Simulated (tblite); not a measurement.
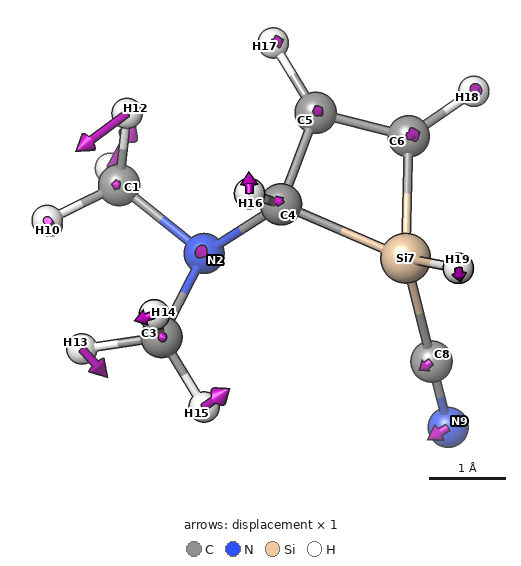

This is a relaxation of C$_{6}$H$_{10}$N$_{2}$Si. The starting structure is drawn; purple arrows show the displacements, at their true length. The two geometries are superimposed by the best rigid fit.

A ball-and-stick model, seen face on.

These are results of GFN2-xTB geometry optimisation, gas phase in tblite, not measurements. 

> Which element moves most?

Hydrogen: up to 0.94 Å, against 0.34 Å for nitrogen.

> Describe the change and its energy.

The atom that moves furthest after the best rigid fit is an H atom (0.94 Å). By element the largest moves are H 0.94 Å, N 0.34 Å, C 0.21 Å, Si 0.04 Å. Near-neighbour distances that change, for instance: C–Si 1.793 → 1.943 Å, C–Si 1.774 → 1.885 Å, C–C 1.434 → 1.511 Å, C–C 1.272 → 1.336 Å. Bond angles that change, for instance: C–C–C 98.1° → 105.8°, C–N–C 104.0° → 111.5°, Si–C–H 130.8° → 138.0°. Groups turn about C–N by about 50°, C–N by about 20°. The energy falls by 150.4 kJ/mol in 88 geometry steps. The run took 1.3 s on 1 thread of Arm Neoverse N1, with other jobs on the host.
